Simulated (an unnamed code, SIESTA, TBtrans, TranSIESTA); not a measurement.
# Transport through Al(111) with the stacking steps - + + -, part 3 of 4

Which level of theory is enough for the transmission of Al(111) with the stacking steps - + + -? The current runs along the third cell vector; the first and last atoms are layers of the leads.

SIESTA 5.4.2, TranSIESTA 5.4.2, TBtrans 5.4.2 and the unnamed code; PBE, numerical atomic orbitals (DZP), PseudoDojo norm-conserving files converted to PSML; other levels are named step by step (the session's first sound run).

So far, transmission at the Fermi level: step 4 (T(E) at 0 V, case PBE, DZP) 1.05; step 5 (unnamed code, PBE, case plane waves) 1.08. Also open channels of the lead: step 4 1.30.

### 6. The junction at zero bias, case basis DZ

This step: PBE, numerical atomic orbitals (DZ), PseudoDojo norm-conserving files converted to PSML; open system by non-equilibrium Green functions (TranSIESTA 5.4.2).

Changed here: basis DZ. A smaller basis is cheaper as a rule and a larger one more complete; the conductance shows what that is worth. The electrode was run again at this level first.

File DEV.fdf:

```
SystemLabel DEV
NumberOfAtoms 16
NumberOfSpecies 1
%block ChemicalSpeciesLabel
  1 13 Al
%endblock ChemicalSpeciesLabel
LatticeConstant 1.0 Ang
%block LatticeVectors
  2.856711 0.000000 0.000000
  1.428356 2.473985 0.000000
  0.000000 0.000000 37.319921
%endblock LatticeVectors
AtomicCoordinatesFormat Ang
%block AtomicCoordinatesAndAtomicSpecies
  0.000000 0.000000 1.166248 1
  1.428356 0.824662 3.498743 1
  2.856711 1.649323 5.831238 1
  0.000000 0.000000 8.163733 1
  1.428356 0.824662 10.496228 1
  2.856711 1.649323 12.828723 1
  1.428356 0.824662 15.161218 1
  2.856711 1.649323 17.493713 1
  0.000000 0.000000 19.826208 1
  2.856711 1.649323 22.158703 1
  0.000000 0.000000 24.491198 1
  1.428356 0.824662 26.823694 1
  2.856711 1.649323 29.156189 1
  0.000000 0.000000 31.488684 1
  1.428356 0.824662 33.821179 1
  2.856711 1.649323 36.153674 1
%endblock AtomicCoordinatesAndAtomicSpecies
XC.Functional GGA
XC.Authors PBE
PAO.BasisSize DZ
PAO.EnergyShift 0.01 Ry
PAO.SplitNorm 0.15
Mesh.Cutoff 250 Ry
ElectronicTemperature 300 K
Spin non-polarized
MaxSCFIterations 200
SCF.MustConverge true
SCF.DM.Tolerance 0.002
SCF.H.Tolerance 0.03 eV
TS.SCF.DM.Tolerance 0.0001
TS.SCF.H.Tolerance 2.205e-04 Ry
SCF.Mixer.Method Pulay
SCF.Mixer.Weight 0.05
SCF.Mixer.History 10
WriteMullikenPop 1
%block kgrid.MonkhorstPack
  10 0 0 0.0
  0 10 0 0.0
  0 0 2 0.0
%endblock kgrid.MonkhorstPack
%block TS.Elecs
  Left
  Right
%endblock TS.Elecs
%block TS.Elec.Left
  HS ELEC.TSHS
  DM-init bulk
  chemical-potential Left
  semi-inf-direction -A3
  electrode-position 1
  bulk true
  Eta 0.0001 eV
  Out-of-core true
  tbt.Out-of-core false
%endblock TS.Elec.Left
%block TS.Elec.Right
  HS ELEC.TSHS
  DM-init bulk
  chemical-potential Right
  semi-inf-direction +A3
  electrode-position end -1
  bulk true
  Eta 0.0001 eV
  Out-of-core true
  tbt.Out-of-core false
%endblock TS.Elec.Right
%block TS.ChemPots
  Left
  Right
%endblock TS.ChemPots
%block TS.ChemPot.Left
  mu V/2
  contour.eq
    begin
      C-Left
      T-Left
    end
%endblock TS.ChemPot.Left
%block TS.Contour.C-Left
  part circle
  from -30.0 eV + V/2 to -10 kT + V/2
  points 25
  method g-legendre
%endblock TS.Contour.C-Left
%block TS.Contour.T-Left
  part tail
  from prev to inf
  points 10
  method g-fermi
%endblock TS.Contour.T-Left
%block TS.ChemPot.Right
  mu -V/2
  contour.eq
    begin
      C-Right
      T-Right
    end
%endblock TS.ChemPot.Right
%block TS.Contour.C-Right
  part circle
  from -30.0 eV - V/2 to -10 kT - V/2
  points 25
  method g-legendre
%endblock TS.Contour.C-Right
%block TS.Contour.T-Right
  part tail
  from prev to inf
  points 10
  method g-fermi
%endblock TS.Contour.T-Right
TS.Elecs.Neglect.Principal true
TS.Contours.Eq.Pole 2.5 eV
%block TS.Contours.nEq
  neq
%endblock TS.Contours.nEq
%block TS.Contour.nEq.neq
  part line
  from -|V|/2 - 5 kT to |V|/2 + 5 kT
  delta 0.02 eV
  method mid-rule
%endblock TS.Contour.nEq.neq
Diag.ParallelOverK true
SaveElectrostaticPotential true
DM.UseSaveDM true
SolutionMethod transiesta
TS.Voltage 0 eV
TS.SCF.dQ.Converge false
TS.Contours.nEq.Eta 0.005 eV
```

The run is started by

```console
$ OMP_NUM_THREADS=1 mpirun -n 4 siesta DEV.fdf > dz.scf0.out
```

Output:

```text
[...]
initatomlists: Number of atoms, orbitals, and projectors:     16   128   288
siesta: k-grid: Number of k-points = 116
ts: Voltage                                         =    0.0000 Volts
Attempting to read DM, EDM from TSDE file... Failed...
Attempting to read DM from file... Failed...
InitMesh: MESH = 24 x 24 x 360 = 207360
[...]
iscf     Eharris(eV)        E_KS(eV)     FreeEng(eV)     dDmax    Ef(eV) dHmax(eV)
[...]
ts-scf:   15    -1210.437609    -1210.495326    -1210.495326  0.001953 -4.366285  0.032215
[...]
ts-scf:   17    -1210.502877    -1210.501825    -1210.501825  0.000163 -4.366285  0.007011
ts-q:    30.181     9.179    -0.173     9.179    -0.185  0.233E-02
ts-scf:   18    -1210.506047    -1210.503921    -1210.503921  0.000056 -4.366285  0.001205
[...]
SCF Convergence by DM+H criterion
max |DM_out - DM_in|         :     0.0000563681
max |H_out - H_in|      (eV) :     0.0012048695
     Q(TS) - Q(dev)          :     0.0023306299
SCF cycle converged after 18 iterations
Total charge                  [Q]  :     48.00233
Excess charge                [dQ]  :  2.33063E-03
siesta:         Total =   -1001.956477
siesta:         Fermi =      -4.366285
Job completed
```

The open region is not held to a fixed charge; it ends 0.0023 electron over neutrality, which is small.

### 7. T(E) at 0 V, case basis DZ

This step: PBE, numerical atomic orbitals (DZ), PseudoDojo norm-conserving files converted to PSML; open system by non-equilibrium Green functions (TBtrans 5.4.2).

File TBT.fdf:

```
TS.Voltage 0 eV
%block TBT.k
  18 0 0 0.0
  0 18 0 0.0
  0 0 1 0.0
%endblock TBT.k
%block TBT.Contour.line
  from -1.02 eV to 1.02 eV
  delta 0.04 eV
  method mid-rule
%endblock TBT.Contour.line
TBT.T.Bulk true
TBT.DOS.Gf true
TBT.T.Eig 0
TBT.Elecs.Eta 0.0001 eV
%include DEV.fdf
```

The run is started by

```console
$ OMP_NUM_THREADS=1 mpirun -n 4 tbtrans TBT.fdf > dz.tbt0.out
```

Output:

```text
[set-up: chosen lines alone; mixer, timer, moment and ruler lines and repeats of a warning are left out throughout]
                           *  WELCOME TO TBtrans  *
reinit: Reading from file TBT.fdf
reinit: System Label: DEV
tbt: Number of transport k-points = 164
tbt: Electronic temperature (reference)             =  300.0000 K
tbt: No applied bias
tbt:           >> Electrodes <<
tbt: >> Left
tbt:   Chemical shift                               =    0.000000 eV
tbt:   Electronic temperature                       =  300.000000 K
[...]
Overlap          :  S(20,3916)|@R=2 =   0.00
 Right principal cell is extending out with 54 elements:
    Atom 1 connects with atom 3
    Orbital 4 connects with orbital 20
    Hamiltonian value: |H(4,6044)|@R=-2 =  0.399E-07 eV
    Overlap          :  S(4,6044)|@R=-2 =   0.00
Region (10): [A]-device
  [ 4 -- 13 ]
  [ 1 -- 3 ]
  [ 4 -- 7 ]
  [ 14 -- 16 ]
  [ 10 -- 13 ]
Region (4): [TRI] device region
tbt: Estimated file size of DEV.TBT.nc: 4.190 MB
[...]
Currents (ensure entire Fermi function window):
Left -> Right, V [V] / I [A]:  0.00000     V /  0.00000     A
Left -> Right, V [V] / P [W]:  0.00000     V /  0.00000     W
```

One spin. Table of transmission by energy, zero at the Fermi level:

| energy (eV) | transmission |
| --- | --- |
| -1.000 | 0.954 |
| -0.880 | 0.985 |
| -0.840 | 0.990 |
| -0.760 | 0.986 |
| -0.640 | 0.951 |
| -0.600 | 0.969 |
| -0.520 | 0.936 |
| -0.400 | 0.931 |
| -0.280 | 0.998 |
| -0.240 | 1.01 |
| -0.160 | 0.978 |
| -0.040 | 0.995 |
| 0.000 | 0.993 |
| 0.040 | 0.978 |
| 0.160 | 1.06 |
| 0.280 | 1.09 |
| 0.400 | 1.12 |
| 0.440 | 1.13 |
| 0.520 | 1.11 |
| 0.600 | 1.13 |
| 0.640 | 1.11 |
| 0.760 | 1.12 |
| 0.880 | 1.12 |
| 1.000 | 1.19 |

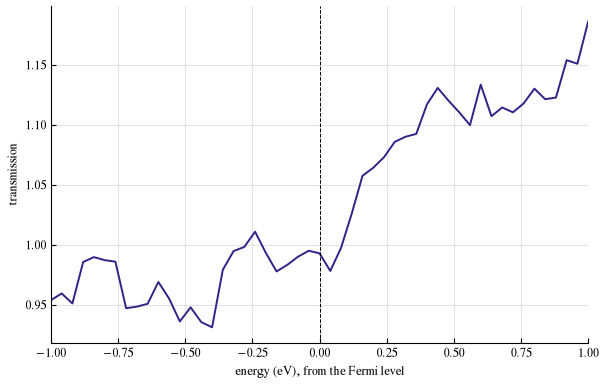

Transmission, plotted against energy.

The conductance is 0.991 G0, 6.7 % under that of the case PBE, DZP. Per area that is a resistance of 9.2e-4 Ω µm², or 0.247 fΩ m² once the contact resistance of the lead's 1.353 channels (thermal mean) is taken off.

### 8. The junction at zero bias

This step: PBE, numerical atomic orbitals (TZP), PseudoDojo norm-conserving files converted to PSML; open system by non-equilibrium Green functions (TranSIESTA 5.4.2).

Changed here: basis TZP, energy shift 0.002 Ry. A smaller basis is cheaper as a rule and a larger one more complete; the conductance shows what that is worth. The electrode was run again at this level first.

DEV.fdf: that of step 6 with these lines changed.

```diff
@@ -33,4 +33,4 @@
 XC.Authors PBE
-PAO.BasisSize DZ
-PAO.EnergyShift 0.01 Ry
+PAO.BasisSize TZP
+PAO.EnergyShift 0.002 Ry
 PAO.SplitNorm 0.15
```

The run is started by

```console
$ OMP_NUM_THREADS=1 mpirun -n 4 siesta DEV.fdf > long.scf0.out
```

Output:

```text
[...]
initatomlists: Number of atoms, orbitals, and projectors:     16   272   288
siesta: k-grid: Number of k-points = 116
ts: Voltage                                         =    0.0000 Volts
Attempting to read DM, EDM from TSDE file... Failed...
Attempting to read DM from file... Failed...
InitMesh: MESH = 24 x 24 x 360 = 207360
[...]
iscf     Eharris(eV)        E_KS(eV)     FreeEng(eV)     dDmax    Ef(eV) dHmax(eV)
[...]
ts-scf:   15     3830.231135     3830.231136     3830.231136  0.000014 -6.274848  0.006610
ts-q:     0.004     8.248    -0.010     8.248    -0.010 -0.308E+02
ts-scf:   16     3830.231138     3830.231139     3830.231139  0.000013 -6.274848  0.006279
ts-q:     0.004     8.248    -0.010     8.248    -0.010 -0.308E+02
ts-scf:   17     3830.231184     3830.231203     3830.231203  0.000254 -6.274848  0.000007
ts-q:     0.004     8.248    -0.010     8.248    -0.010 -0.308E+02
ts-scf:   18     3830.231203     3830.231203     3830.231203  0.000000 -6.274848  0.000007
[...]
SCF Convergence by DM+H criterion
max |DM_out - DM_in|         :     0.0000000061
max |H_out - H_in|      (eV) :     0.0000065809
     Q(TS) - Q(dev)          :   -30.7677270690
SCF cycle converged after 18 iterations
Total charge                  [Q]  :     17.23227
Excess charge                [dQ]  : -3.07677E+01
siesta:         Total =    4025.441326
siesta:         Fermi =      -6.274848
Job completed
```

The run finished with changed settings (basis = "TZP" and shift = 0.002); it serves as a test.

The cycle met its tolerances with 31 electrons missing, so this case is not a sound solution and its transmission is not used. The charge balance is the check that shows it.

Side by side:

| quantity | this run | sound run | difference |
| --- | --- | --- | --- |
| orbitals | 272 | 208 | 64 |
| excess charge of the open region (e) | -30.8 | -0.00129 | -30.8 |

The two runs differ clearly in the excess charge of the open region: -30.8 e against -0.00129 e.

### 9. Transmission at zero bias

This step: PBE, numerical atomic orbitals (TZP), PseudoDojo norm-conserving files converted to PSML; open system by non-equilibrium Green functions (TBtrans 5.4.2).

TBT.fdf is that of step 7.

The run is started by

```console
$ OMP_NUM_THREADS=1 mpirun -n 4 tbtrans TBT.fdf > long.tbt0.out
```

Output:

```text
[set-up: chosen lines alone; mixer, timer, moment and ruler lines and repeats of a warning are left out throughout]
                           *  WELCOME TO TBtrans  *
reinit: Reading from file TBT.fdf
reinit: System Label: DEV
tbt: Number of transport k-points = 164
tbt: Electronic temperature (reference)             =  300.0000 K
tbt: No applied bias
tbt:           >> Electrodes <<
tbt: >> Left
tbt:   Chemical shift                               =    0.000000 eV
tbt:   Electronic temperature                       =  300.000000 K
tbt:   Electrode self-energy imaginary Eta          =  0.1000E-03 eV
tbt: >> Right
tbt:   Chemical shift                               =    0.000000 eV
tbt:   Electronic temperature                       =  300.000000 K
tbt:   Electrode self-energy imaginary Eta          =  0.1000E-03 eV
ts:              >> TBtrans contour <<
 Left principal cell is extending out with 1590 elements:
    Atom 3 connects with atom 1
    Orbital 49 connects with orbital 15
    Hamiltonian value: |H(49,8736)|@R=2 =  0.805E-02 eV
    Overlap          :  S(49,8736)|@R=2 =  0.747E-04
 Right principal cell is extending out with 1590 elements:
    Atom 1 connects with atom 3
    Orbital 15 connects with orbital 49
    Hamiltonian value: |H(15,16114)|@R=-2 =  0.805E-02 eV
    Overlap          :  S(15,16114)|@R=-2 =  0.747E-04
Region (10): [A]-device
  [ 4 -- 13 ]
  [ 1 -- 3 ]
  [ 4 -- 7 ]
  [ 14 -- 16 ]
  [ 10 -- 13 ]
Region (3): [TRI] device region
tbt: Estimated file size of DEV.TBT.nc: 8.785 MB
[...]
Currents (ensure entire Fermi function window):
Left -> Right, V [V] / I [A]:  0.00000     V /  0.00000     A
Left -> Right, V [V] / P [W]:  0.00000     V /  0.00000     W
```

The run finished with changed settings (basis = "TZP" and shift = 0.002); it serves as a test.

The cycle met its tolerances with 31 electrons missing, so this case is not a sound solution and its transmission is not used. The charge balance is the check that shows it.

The two runs compared:

| quantity | this run | sound run | difference |
| --- | --- | --- | --- |
| transmission at the Fermi level | 9.504e-5 | 1.0462 | -1.05 |
| open channels of the lead | 1.9187 | 1.2991 | 0.620 |
| conductance (G₀) | 1.073e-4 | 1.0622 | -1.06 |
| conductance per area (S/m²) | 1.176e11 | 1.164e15 | -1.2e15 |

The two runs differ clearly in the transmission at the Fermi level: 9.5e-5 against 1.05.

### 10. Self-consistent junction, 0 V, case functional LDA

This step: LDA, numerical atomic orbitals (DZP), PseudoDojo norm-conserving files converted to PSML; open system by non-equilibrium Green functions (TranSIESTA 5.4.2).

Changed here: functional LDA. The functional moves the levels of the channel against the Fermi level. The electrode was run again at this level first.

DEV.fdf: that of step 8 with these lines changed.

```diff
@@ -31,6 +31,6 @@
 %endblock AtomicCoordinatesAndAtomicSpecies
-XC.Functional GGA
-XC.Authors PBE
-PAO.BasisSize TZP
-PAO.EnergyShift 0.002 Ry
+XC.Functional LDA
+XC.Authors PW92
+PAO.BasisSize DZP
+PAO.EnergyShift 0.01 Ry
 PAO.SplitNorm 0.15
```

The run is started by

```console
$ OMP_NUM_THREADS=1 mpirun -n 4 siesta DEV.fdf > lda.scf0.out
```

Output:

```text
[...]
initatomlists: Number of atoms, orbitals, and projectors:     16   208   288
siesta: k-grid: Number of k-points = 116
ts: Voltage                                         =    0.0000 Volts
Attempting to read DM, EDM from TSDE file... Failed...
Attempting to read DM from file... Failed...
InitMesh: MESH = 24 x 24 x 360 = 207360
[...]
iscf     Eharris(eV)        E_KS(eV)     FreeEng(eV)     dDmax    Ef(eV) dHmax(eV)
[...]
ts-scf:   16    -1227.646960    -1227.653469    -1227.653469  0.000074 -5.024836  0.018326
[...]
ts-scf:   18    -1227.654181    -1227.654858    -1227.654858  0.000053 -5.024836  0.009802
ts-q:    29.035     8.038     0.965     8.038     0.961 -0.893E-03
ts-scf:   19    -1227.658445    -1227.656633    -1227.656633  0.000047 -5.024836  0.000985
[...]
SCF Convergence by DM+H criterion
max |DM_out - DM_in|         :     0.0000466551
max |H_out - H_in|      (eV) :     0.0009848271
     Q(TS) - Q(dev)          :    -0.0008931155
SCF cycle converged after 19 iterations
Total charge                  [Q]  :     47.99911
Excess charge                [dQ]  : -8.93116E-04
siesta:         Total =   -1027.155626
siesta:         Fermi =      -5.024836
Job completed
```

The open region is not held to a fixed charge; it ends 8.9e-4 electron under neutrality, which is small.

### 11. Transmission at zero bias, case functional LDA

This step: LDA, numerical atomic orbitals (DZP), PseudoDojo norm-conserving files converted to PSML; open system by non-equilibrium Green functions (TBtrans 5.4.2).

TBT.fdf is that of step 9.

The run is started by

```console
$ OMP_NUM_THREADS=1 mpirun -n 4 tbtrans TBT.fdf > lda.tbt0.out
```

Output:

```text
[set-up: chosen lines alone; mixer, timer, moment and ruler lines and repeats of a warning are left out throughout]
                           *  WELCOME TO TBtrans  *
reinit: Reading from file TBT.fdf
reinit: System Label: DEV
tbt: Number of transport k-points = 164
tbt: Electronic temperature (reference)             =  300.0000 K
tbt: No applied bias
tbt:           >> Electrodes <<
tbt: >> Left
tbt:   Chemical shift                               =    0.000000 eV
tbt:   Electronic temperature                       =  300.000000 K
[...]
Overlap          :  S(37,6368)|@R=2 =   0.00
 Right principal cell is extending out with 384 elements:
    Atom 1 connects with atom 3
    Orbital 11 connects with orbital 37
    Hamiltonian value: |H(11,9826)|@R=-2 =  0.647E-07 eV
    Overlap          :  S(11,9826)|@R=-2 =   0.00
Region (10): [A]-device
  [ 4 -- 13 ]
  [ 1 -- 3 ]
  [ 4 -- 7 ]
  [ 14 -- 16 ]
  [ 10 -- 13 ]
Region (3): [TRI] device region
tbt: Estimated file size of DEV.TBT.nc: 6.743 MB
[...]
Currents (ensure entire Fermi function window):
Left -> Right, V [V] / I [A]:  0.00000     V /  0.00000     A
Left -> Right, V [V] / P [W]:  0.00000     V /  0.00000     W
```

One spin. The transmission by energy, zero at the Fermi level:

| energy (eV) | transmission |
| --- | --- |
| -1.000 | 1.05 |
| -0.880 | 1.06 |
| -0.760 | 1.08 |
| -0.640 | 1.04 |
| -0.520 | 1.02 |
| -0.400 | 1.00 |
| -0.280 | 1.07 |
| -0.160 | 1.09 |
| -0.080 | 1.09 |
| -0.040 | 1.08 |
| 0.000 | 1.07 |
| 0.040 | 1.07 |
| 0.160 | 1.13 |
| 0.280 | 1.13 |
| 0.400 | 1.18 |
| 0.520 | 1.18 |
| 0.640 | 1.19 |
| 0.760 | 1.20 |
| 0.880 | 1.23 |
| 1.000 | 1.24 |

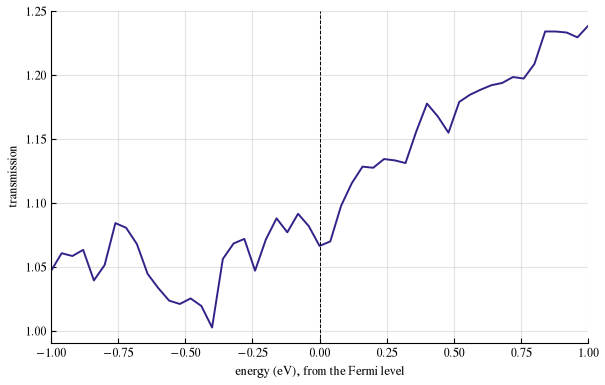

Transmission against energy.

The conductance is 1.08 G0, 1.3 % over that of the case PBE, DZP. Per area that is a resistance of 8.5e-4 Ω µm², or 0.168 fΩ m² once the contact resistance of the lead's 1.343 channels (thermal mean) is taken off.

### 12. Self-consistent junction, 0 V, case basis TZP

This step: PBE, numerical atomic orbitals (TZP), PseudoDojo norm-conserving files converted to PSML; open system by non-equilibrium Green functions (TranSIESTA 5.4.2).

Changed here: basis TZP. A smaller basis is cheaper as a rule and a larger one more complete; the conductance shows what that is worth. The electrode was run again at this level first.

DEV.fdf: that of step 10 with these lines changed.

```diff
@@ -31,5 +31,5 @@
 %endblock AtomicCoordinatesAndAtomicSpecies
-XC.Functional LDA
-XC.Authors PW92
-PAO.BasisSize DZP
+XC.Functional GGA
+XC.Authors PBE
+PAO.BasisSize TZP
 PAO.EnergyShift 0.01 Ry
```

The run is started by

```console
$ OMP_NUM_THREADS=1 mpirun -n 4 siesta DEV.fdf > tzp.scf0.out
```

Output:

```text
[...]
initatomlists: Number of atoms, orbitals, and projectors:     16   272   288
siesta: k-grid: Number of k-points = 116
ts: Voltage                                         =    0.0000 Volts
Attempting to read DM, EDM from TSDE file... Failed...
Attempting to read DM from file... Failed...
InitMesh: MESH = 24 x 24 x 360 = 207360
[...]
iscf     Eharris(eV)        E_KS(eV)     FreeEng(eV)     dDmax    Ef(eV) dHmax(eV)
[...]
ts-scf:   16    -1200.178224    -1200.162746    -1200.162746  0.000321 -4.874450  0.041130
[...]
ts-scf:   18    -1200.157254    -1200.152908    -1200.152908  0.000055 -4.874450  0.010210
ts-q:    28.991     7.994     1.008     7.994     1.006 -0.120E-02
ts-scf:   19    -1200.154013    -1200.153454    -1200.153454  0.000034 -4.874450  0.001415
[...]
SCF Convergence by DM+H criterion
max |DM_out - DM_in|         :     0.0000341743
max |H_out - H_in|      (eV) :     0.0014151879
     Q(TS) - Q(dev)          :    -0.0011964399
SCF cycle converged after 19 iterations
Total charge                  [Q]  :     47.99880
Excess charge                [dQ]  : -1.19644E-03
siesta:         Total =   -1007.964975
siesta:         Fermi =      -4.874450
Job completed
```

The open region is not held to a fixed charge; it ends 0.0012 electron under neutrality, which is small.

[end of part 3 of 4]

[Logs are printed without paths, hosts, clocks, repeated set-up lines and the standing remarks that a program may print on its own settings, such as how far it seeks lower states.]

[Hosts, paths, dates, database ids (printed as entryN), source tags and the programs' standing remarks are cut or masked in the printed files.]

[The hand estimate by Mott's formula is printed only where it lies within 25 % of the full integral.]
